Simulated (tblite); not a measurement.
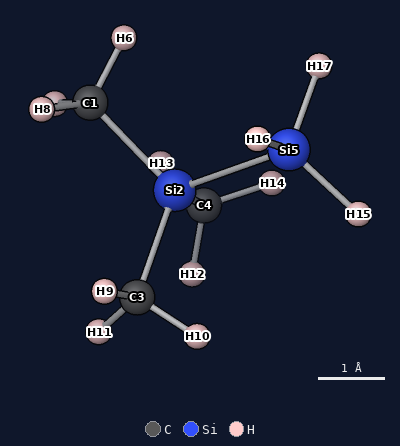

**Figure 1.** The starting structure (ball-and-stick view, seen at a tilt; atoms are numbered from 1 in the order of the input). Bond lengths as drawn: C–H 1.09 to 1.13 Å, C–Si 1.86 to 1.88 Å, H–Si 1.45 to 1.50 Å and Si–Si 2.22 Å.

**Geometry relaxation, with input and output: C$_{3}$H$_{12}$Si$_{2}$ (part 1 of 2)**

C$_{3}$H$_{12}$Si$_{2}$, SMILES C[Si](C)(C)[SiH3], computed with GFN2-xTB geometry optimisation, gas phase (tblite 0.8.0).

Input:
```
{"job": {"kind": "relax", "xc": "GFN2-xTB", "basis": "xTB"}, "charge": 0, "multiplicity": 1}
C     -1.047454     0.183256     1.586718
Si    -0.080390    -0.070254     0.012042
C      0.354643    -1.862311    -0.343547
C     -1.152984     0.577762    -1.359758
Si     1.847619     1.026671     0.142013
H     -0.858231     1.220589     1.962416
H     -2.145915     0.168351     1.326141
H     -0.850833    -0.586371     2.376294
H      0.781032    -2.388301     0.518214
H      1.136212    -1.834187    -1.128603
H     -0.505948    -2.364736    -0.773745
H     -1.345974    -0.223908    -2.105715
H     -2.143266     0.878485    -0.937507
H     -0.706539     1.495430    -1.800126
H      2.558798     0.932897    -1.125323
H      2.616860     0.426553     1.278252
H      1.558138     2.415874     0.444708
```

The first line tells a small driver script what to run in tblite; the rest is the geometry in Å.

Run on 1 CPU thread, shared host.

Launched with:
```bash
OMP_NUM_THREADS=1 python <driver script> task.json out
```

Log:
```
step      E/eV     max force
  0    -433.95279    1.744
  1    -434.12002    0.706
  2    -434.18847    0.557
  3    -434.22312    0.583
  4    -434.29762    0.539
  5    -434.32634    0.427
  6    -434.34874    0.401
  7    -434.36931    0.332
  8    -434.38729    0.393
  9    -434.39928    0.282
 10    -434.40557    0.157
 11    -434.40865    0.130
 12    -434.41101    0.151
 13    -434.41347    0.175
 14    -434.41580    0.124
 15    -434.41802    0.160
 16    -434.42053    0.214
 17    -434.42361    0.197
 18    -434.42677    0.135
 19    -434.42968    0.121
 20    -434.43243    0.122
 21    -434.43531    0.215
 22    -434.43866    0.242
 23    -434.44203    0.162
 24    -434.44454    0.140
 25    -434.44633    0.101
 26    -434.44790    0.157
 27    -434.44926    0.141
 28    -434.45031    0.095
 29    -434.45098    0.076
 30    -434.45135    0.045
 31    -434.45159    0.042
 32    -434.45182    0.043
 33    -434.45216    0.069
 34    -434.45274    0.087
 35    -434.45364    0.128
 36    -434.45488    0.139
 37    -434.45633    0.110
 38    -434.45767    0.107
 39    -434.45860    0.078
 40    -434.45912    0.058
 41    -434.45946    0.047
 42    -434.45984    0.061
 43    -434.46052    0.089
 44    -434.46169    0.148
 45    -434.46328    0.169
 46    -434.46475    0.115
 47    -434.46554    0.048
 48    -434.46587    0.052
 49    -434.46613    0.094
 50    -434.46656    0.085
 51    -434.46717    0.039
 52    -434.46747    0.036
 53    -434.46776    0.043
 54    -434.46797    0.040
 55    -434.46817    0.033
 56    -434.46832    0.024
 57    -434.46844    0.026
 58    -434.46858    0.034
 59    -434.46880    0.037
 60    -434.46915    0.047
 61    -434.46968    0.061
 62    -434.47037    0.075
 63    -434.47112    0.065
 64    -434.47172    0.058
 65    -434.47192    0.075
 66    -434.47221    0.031
 67    -434.47232    0.024
 68    -434.47243    0.018
 69    -434.47251    0.021
 70    -434.47267    0.023
 71    -434.47281    0.023
 72    -434.47294    0.020
 73    -434.47301    0.021
 74    -434.47308    0.023
 75    -434.47320    0.027
 76    -434.47340    0.038
 77    -434.47368    0.049
 78    -434.47406    0.078
 79    -434.47449    0.068
 80    -434.47510    0.048
 81    -434.47527    0.040
 82    -434.47555    0.028
 83    -434.47568    0.027
 84    -434.47578    0.028
 85    -434.47586    0.026
 86    -434.47594    0.023
 87    -434.47603    0.024
 88    -434.47610    0.018
 89    -434.47617    0.022
 90    -434.47624    0.020
 91    -434.47630    0.022
 92    -434.47637    0.024
 93    -434.47646    0.025
 94    -434.47662    0.029
 95    -434.47687    0.041
 96    -434.47726    0.051
 97    -434.47779    0.053
 98    -434.47844    0.076
 99    -434.47924    0.103
100    -434.47835    0.251
101    -434.48074    0.080
102    -434.48161    0.069
103    -434.48164    0.278
104    -434.48393    0.095
105    -434.48464    0.085
106    -434.48436    0.281
107    -434.48689    0.066
108    -434.48775    0.068
109    -434.48975    0.192
110    -434.49104    0.062
111    -434.49191    0.048
112    -434.49395    0.074
113    -434.49491    0.091
114    -434.49622    0.086
115    -434.49722    0.111
116    -434.49789    0.060
117    -434.49854    0.079
118    -434.49902    0.071
119    -434.49958    0.061
120    -434.50019    0.063
121    -434.50095    0.053
122    -434.50137    0.049
123    -434.50158    0.039
124    -434.50178    0.066
125    -434.50202    0.044
126    -434.50233    0.032
127    -434.50245    0.025
128    -434.50271    0.031
129    -434.50302    0.043
130    -434.50330    0.059
131    -434.50360    0.051
132    -434.50381    0.044
133    -434.50395    0.038
134    -434.50407    0.022
135    -434.50415    0.017
136    -434.50419    0.013
137    -434.50423    0.013
138    -434.50426    0.013
139    -434.50428    0.013
140    -434.50430    0.015
141    -434.50433    0.016
142    -434.50436    0.012
143    -434.50438    0.010
144    -434.50440    0.009
145    -434.50441    0.011
146    -434.50444    0.011
147    -434.50446    0.013
148    -434.50449    0.013
149    -434.50451    0.013
150    -434.50454    0.011
151    -434.50457    0.014
152    -434.50461    0.017
153    -434.50465    0.013
154    -434.50469    0.012
155    -434.50473    0.013
156    -434.50479    0.019
157    -434.50486    0.026
158    -434.50493    0.026
159    -434.50499    0.021
160    -434.50505    0.016
161    -434.50511    0.017
162    -434.50516    0.023
163    -434.50522    0.025
164    -434.50527    0.021
165    -434.50532    0.014
166    -434.50534    0.009
167    -434.50535    0.008
```

Trajectory as extended XYZ (Å, eV, eV/Å), 25 frames, from step=0 to step=167:
```
17
Properties=species:S:1:pos:R:3:forces:R:3 step=0 energy=-433.95279
C    -1.0475    0.1833    1.5867   -1.4130   0.2780   0.9840
Si   -0.0804   -0.0703    0.0120    0.0160  -0.5630   0.3050
C     0.3546   -1.8623   -0.3435    0.5660  -0.2720  -0.5370
C    -1.1530    0.5778   -1.3598   -1.2730   0.5400  -0.7460
Si    1.8476    1.0267    0.1420    1.1430   0.2160   0.5930
H    -0.8582    1.2206    1.9624   -0.1040  -1.0600   0.0260
H    -2.1459    0.1684    1.3261    1.0040  -0.1710   0.5900
H    -0.8508   -0.5864    2.3763   -0.2370   0.9660  -0.6210
H     0.7810   -2.3883    0.5182   -0.3910   0.0160  -0.3850
H     1.1362   -1.8342   -1.1286   -0.3790  -0.2610   0.3910
H    -0.5059   -2.3647   -0.7737    0.1450  -0.4130   0.2640
H    -1.3460   -0.2239   -2.1057    0.1690   0.9520   0.2100
H    -2.1433    0.8785   -0.9375    0.6810  -0.1900  -0.5440
H    -0.7065    1.4954   -1.8001   -0.4580  -0.8520  -0.0960
H     2.5588    0.9329   -1.1253    0.3030   0.1030   0.0010
H     2.6169    0.4266    1.2783   -0.0060   0.3750  -0.4860
H     1.5581    2.4159    0.4447    0.2340   0.3380   0.0500
17
Properties=species:S:1:pos:R:3:forces:R:3 step=7 energy=-434.36931
C    -1.1127    0.1845    1.6112   -0.0450  -0.0200   0.2600
Si   -0.0783   -0.0739    0.0190   -0.3180  -0.0950   0.0030
C     0.3498   -1.8949   -0.3813    0.0080  -0.1140   0.0480
C    -1.2033    0.5892   -1.3767   -0.0990   0.1010  -0.3000
Si    1.9074    1.0752    0.1667    0.1020  -0.0490   0.1210
H    -0.8831    1.1649    2.0348   -0.1630  -0.0740  -0.1380
H    -2.1897    0.1327    1.4308    0.2480   0.0280   0.0360
H    -0.8821   -0.5288    2.3998    0.0140  -0.0890  -0.1130
H     0.7335   -2.4224    0.4869    0.0660   0.0550   0.0580
H     1.1332   -1.9122   -1.1404   -0.1470  -0.0750   0.0510
H    -0.4893   -2.4816   -0.7446   -0.0360   0.0910  -0.0740
H    -1.3600   -0.1359   -2.1698   -0.0760  -0.1460   0.0790
H    -2.1816    0.8968   -1.0067    0.1420  -0.0490  -0.0730
H    -0.7571    1.4462   -1.8728    0.0050   0.1350   0.1040
H     2.6528    0.9728   -1.0946    0.0870   0.0980   0.1150
H     2.7210    0.4924    1.2525    0.0330   0.2070  -0.1730
H     1.6553    2.4909    0.4578    0.1780  -0.0050  -0.0070
17
Properties=species:S:1:pos:R:3:forces:R:3 step=14 energy=-434.41580
C    -1.1149    0.1664    1.6242   -0.0620  -0.0050   0.0650
Si   -0.1089   -0.0799    0.0143    0.0750   0.0490  -0.0860
C     0.3281   -1.9058   -0.3712    0.0040  -0.0250  -0.0020
C    -1.2092    0.5917   -1.4060   -0.0750   0.0400  -0.0640
Si    1.9004    1.0756    0.1732    0.0560   0.0260   0.0070
H    -0.9161    1.1524    2.0363    0.0290   0.0160   0.0020
H    -2.1866    0.1126    1.4595   -0.0420  -0.0830  -0.0530
H    -0.8715   -0.5551    2.3964    0.0690  -0.0640  -0.0040
H     0.7292   -2.4165    0.4996   -0.0460   0.0120   0.0400
H     1.1012   -1.9422   -1.1362   -0.0320   0.0260  -0.0060
H    -0.5091   -2.4899   -0.7418   -0.0730   0.0280   0.0630
H    -1.3788   -0.1458   -2.1848    0.0520  -0.0310  -0.0020
H    -2.1858    0.8998   -1.0443   -0.0250  -0.0110   0.0390
H    -0.7666    1.4631   -1.8800    0.0550  -0.0150  -0.0060
H     2.6980    1.0118   -1.0546    0.0070   0.0040  -0.0400
H     2.7747    0.5549    1.2278    0.0130  -0.0020   0.0350
H     1.7315    2.5025    0.4600   -0.0070   0.0350   0.0100
17
Properties=species:S:1:pos:R:3:forces:R:3 step=21 energy=-434.43531
C    -1.1106    0.1321    1.6116    0.0190   0.0030   0.0190
Si   -0.1013   -0.0478    0.0014    0.2010   0.0310  -0.0710
C     0.2888   -1.8885   -0.3494   -0.0030   0.0080   0.0080
C    -1.2143    0.5954   -1.4241    0.0720  -0.0010   0.0180
Si    1.9358    1.0996    0.1770   -0.1070   0.0000  -0.0390
H    -0.9385    1.1161    2.0365   -0.0850   0.0380   0.0630
H    -2.1785    0.0217    1.4474    0.0010  -0.0120   0.0140
H    -0.8142   -0.5973    2.3565    0.0180  -0.0430   0.0530
H     0.6838   -2.3883    0.5308    0.0280   0.0200  -0.0140
H     1.0427   -1.9544   -1.1316   -0.0620  -0.0820   0.0280
H    -0.5813   -2.4517   -0.6759   -0.0040   0.0250  -0.0130
H    -1.3560   -0.1587   -2.1939   -0.0160   0.0280   0.0250
H    -2.1965    0.8942   -1.0632    0.0800  -0.0010  -0.0680
H    -0.7556    1.4577   -1.8992   -0.0800   0.0360  -0.0330
H     2.7272    1.0424   -1.0592   -0.0190  -0.0160   0.0210
H     2.8114    0.5945    1.2397   -0.0150  -0.0370  -0.0050
H     1.7728    2.5289    0.4681   -0.0300   0.0050  -0.0070
17
Properties=species:S:1:pos:R:3:forces:R:3 step=28 energy=-434.45031
C    -1.0922    0.1075    1.6094    0.0170  -0.0050  -0.0270
Si   -0.0676   -0.0160   -0.0080   -0.0700  -0.0170   0.0070
C     0.2596   -1.8755   -0.3317   -0.0040   0.0280   0.0020
C    -1.1879    0.6070   -1.4407    0.0060   0.0050   0.0080
Si    1.9524    1.1289    0.1755   -0.0870  -0.0200  -0.0330
H    -0.9938    1.0889    2.0661   -0.0100  -0.0180  -0.0070
H    -2.1515   -0.0632    1.4332    0.0270  -0.0190   0.0040
H    -0.7605   -0.6277    2.3375    0.0010   0.0380   0.0120
H     0.6599   -2.3609    0.5544   -0.0040  -0.0160  -0.0310
H     0.9833   -2.0083   -1.1318   -0.0190  -0.0180   0.0030
H    -0.6465   -2.4036   -0.6190    0.0250  -0.0010   0.0330
H    -1.3291   -0.1624   -2.1946    0.0310   0.0060  -0.0100
H    -2.1743    0.8892   -1.0839    0.0010   0.0080   0.0240
H    -0.7699    1.4758   -1.9401    0.0360   0.0050   0.0050
H     2.7386    1.0565   -1.0588    0.0280   0.0130  -0.0270
H     2.8151    0.6054    1.2357    0.0270  -0.0260   0.0380
H     1.7801    2.5540    0.4693   -0.0070   0.0360  -0.0030
17
Properties=species:S:1:pos:R:3:forces:R:3 step=35 energy=-434.45364
C    -1.0864    0.0962    1.6091    0.0010   0.0040  -0.0060
Si   -0.0683   -0.0122   -0.0133   -0.0440  -0.0470   0.1110
C     0.2473   -1.8723   -0.3242   -0.0030  -0.0600  -0.0090
C    -1.1775    0.6160   -1.4462    0.0380  -0.0080   0.0260
Si    1.9424    1.1343    0.1679    0.0520   0.0350  -0.0090
H    -1.0195    1.0819    2.0614   -0.0090   0.0100  -0.0290
H    -2.1394   -0.1094    1.4339    0.0070  -0.0160   0.0140
H    -0.7337   -0.6203    2.3464    0.0110   0.0210  -0.0220
H     0.6595   -2.3607    0.5528    0.0310   0.0130   0.0460
H     0.9495   -2.0280   -1.1366    0.0290   0.0160  -0.0570
H    -0.6664   -2.3982   -0.5833   -0.0580  -0.0160  -0.0060
H    -1.3058   -0.1532   -2.2018   -0.0240   0.0140  -0.0270
H    -2.1637    0.8964   -1.0886   -0.0130   0.0110  -0.0300
H    -0.7489    1.4839   -1.9371   -0.0010   0.0280  -0.0070
H     2.7455    1.0731   -1.0580   -0.0040  -0.0010  -0.0180
H     2.8046    0.6059    1.2291    0.0030  -0.0060   0.0200
H     1.7767    2.5624    0.4609   -0.0170   0.0000   0.0020
17
Properties=species:S:1:pos:R:3:forces:R:3 step=42 energy=-434.45984
C    -1.0861    0.0830    1.6164    0.0110   0.0010  -0.0230
Si   -0.0705   -0.0316   -0.0047   -0.0070   0.0380   0.0080
C     0.2282   -1.8950   -0.3169   -0.0020   0.0170   0.0010
C    -1.1494    0.6315   -1.4461   -0.0060   0.0070  -0.0120
Si    1.9331    1.1429    0.1529    0.0440   0.0000   0.0220
H    -1.0727    1.0896    2.0251   -0.0170  -0.0030  -0.0110
H    -2.1255   -0.1927    1.4579    0.0010  -0.0030   0.0110
H    -0.6856   -0.5830    2.3762    0.0050   0.0310  -0.0030
H     0.6853   -2.3680    0.5476    0.0090  -0.0110  -0.0140
H     0.8907   -2.0505   -1.1633   -0.0010  -0.0190  -0.0160
H    -0.7007   -2.4192   -0.5254    0.0060  -0.0170   0.0050
H    -1.2741   -0.1151   -2.2245    0.0090  -0.0130  -0.0150
H    -2.1420    0.9200   -1.1145   -0.0140   0.0010   0.0280
H    -0.6994    1.5053   -1.9078    0.0050   0.0150  -0.0050
H     2.7518    1.1026   -1.0671   -0.0450  -0.0240   0.0260
H     2.7802    0.6032    1.2235    0.0160   0.0420  -0.0110
H     1.7526    2.5728    0.4433   -0.0110  -0.0590   0.0090
17
Properties=species:S:1:pos:R:3:forces:R:3 step=49 energy=-434.46613
C    -1.0889    0.0811    1.6131    0.0160   0.0040  -0.0030
Si   -0.0734   -0.0460   -0.0024    0.0210  -0.0410  -0.0820
C     0.2125   -1.9143   -0.3185    0.0080   0.0130   0.0080
C    -1.1230    0.6539   -1.4501   -0.0150   0.0010   0.0030
Si    1.9300    1.1245    0.1619   -0.0130  -0.0050   0.0290
H    -1.1490    1.1051    1.9666   -0.0040   0.0560  -0.0020
H    -2.1052   -0.2807    1.4937   -0.0360  -0.0320  -0.0340
H    -0.6262   -0.5059    2.3994    0.0170  -0.0180   0.0590
H     0.7266   -2.3764    0.5203   -0.0060   0.0060  -0.0100
H     0.8221   -2.0820   -1.2024   -0.0130   0.0220  -0.0010
H    -0.7224   -2.4503   -0.4614   -0.0030   0.0170   0.0040
H    -1.2368   -0.0717   -2.2514    0.0010   0.0140   0.0250
H    -2.1192    0.9403   -1.1239    0.0080  -0.0170  -0.0120
H    -0.6590    1.5382   -1.8802   -0.0160  -0.0220   0.0150
H     2.7179    1.0953   -1.0751    0.0140  -0.0250   0.0140
H     2.8035    0.6400    1.2352    0.0220  -0.0140  -0.0200
H     1.7063    2.5447    0.4478   -0.0020   0.0410   0.0080
17
Properties=species:S:1:pos:R:3:forces:R:3 step=56 energy=-434.46832
C    -1.0850    0.0789    1.6105   -0.0150   0.0080   0.0090
Si   -0.0701   -0.0513   -0.0060    0.0140   0.0090   0.0110
C     0.2056   -1.9185   -0.3199    0.0020   0.0100  -0.0060
C    -1.1181    0.6581   -1.4499   -0.0030  -0.0040   0.0040
Si    1.9289    1.1253    0.1746   -0.0090  -0.0130  -0.0110
H    -1.1807    1.1107    1.9362   -0.0150   0.0140  -0.0100
H    -2.0884   -0.3215    1.4940   -0.0080  -0.0070  -0.0060
H    -0.6079   -0.4712    2.4165    0.0100   0.0010   0.0020
H     0.7399   -2.3766    0.5080    0.0010  -0.0040  -0.0150
H     0.7910   -2.0873   -1.2194   -0.0050  -0.0030   0.0010
H    -0.7347   -2.4516   -0.4357    0.0050   0.0060  -0.0030
H    -1.2256   -0.0587   -2.2589    0.0020  -0.0080   0.0060
H    -2.1170    0.9393   -1.1289    0.0010  -0.0140   0.0090
H    -0.6526    1.5466   -1.8680   -0.0120   0.0000   0.0030
H     2.7113    1.0797   -1.0648    0.0180   0.0110  -0.0120
H     2.8261    0.6472    1.2305   -0.0070  -0.0080   0.0150
H     1.6932    2.5468    0.4536    0.0200   0.0010   0.0020
17
Properties=species:S:1:pos:R:3:forces:R:3 step=63 energy=-434.47112
C    -1.0946    0.0905    1.6091    0.0380   0.0020  -0.0530
Si   -0.0598   -0.0469    0.0047    0.0130   0.0010  -0.0330
C     0.2056   -1.9113   -0.3308    0.0090  -0.0320   0.0040
C    -1.1215    0.6479   -1.4359   -0.0070   0.0150  -0.0080
Si    1.9460    1.1209    0.1790   -0.0120  -0.0050  -0.0040
H    -1.2420    1.1309    1.8873   -0.0180  -0.0360   0.0220
H    -2.0753   -0.3626    1.4862    0.0120   0.0100   0.0440
H    -0.5995   -0.4078    2.4385   -0.0360   0.0290  -0.0060
H     0.7619   -2.3863    0.4710    0.0140   0.0050   0.0520
H     0.7613   -2.0816   -1.2475    0.0180   0.0410  -0.0450
H    -0.7394   -2.4381   -0.4248   -0.0420  -0.0120   0.0040
H    -1.2142   -0.0645   -2.2505    0.0110  -0.0130   0.0090
H    -2.1260    0.9028   -1.1114   -0.0130  -0.0110   0.0100
H    -0.6804    1.5504   -1.8488    0.0050   0.0190  -0.0040
H     2.7344    1.0731   -1.0576    0.0000   0.0060   0.0030
H     2.8338    0.6344    1.2392   -0.0010  -0.0160   0.0120
H     1.7256    2.5439    0.4647    0.0110  -0.0040  -0.0080
17
Properties=species:S:1:pos:R:3:forces:R:3 step=70 energy=-434.47267
C    -1.0958    0.0939    1.6027   -0.0010   0.0040   0.0210
Si   -0.0533   -0.0468    0.0038   -0.0210   0.0070  -0.0010
C     0.2021   -1.9128   -0.3342    0.0040   0.0030   0.0000
C    -1.1200    0.6482   -1.4321    0.0010  -0.0010   0.0010
Si    1.9528    1.1176    0.1802    0.0130   0.0050   0.0040
H    -1.2846    1.1331    1.8600    0.0050  -0.0180  -0.0060
H    -2.0609   -0.3955    1.4942    0.0180   0.0040   0.0100
H    -0.5909   -0.3642    2.4493   -0.0060   0.0120  -0.0190
H     0.7761   -2.3874    0.4567   -0.0080   0.0050   0.0010
H     0.7370   -2.0748   -1.2660    0.0040   0.0020   0.0020
H    -0.7484   -2.4352   -0.4089    0.0140  -0.0080   0.0060
H    -1.1994   -0.0641   -2.2484    0.0000   0.0200  -0.0060
H    -2.1285    0.8836   -1.1041   -0.0020  -0.0060  -0.0130
H    -0.6911    1.5605   -1.8375   -0.0130  -0.0040  -0.0050
H     2.7466    1.0751   -1.0537   -0.0040  -0.0080   0.0090
H     2.8321    0.6223    1.2447   -0.0050  -0.0070  -0.0040
H     1.7419    2.5422    0.4656    0.0010  -0.0100   0.0000
```

Timing: the GFN2-xTB geometry optimisation behind this (17 atoms in its input) took 2.1 s on one thread of Arm Neoverse V2. The machine was shared, so the time is rough.
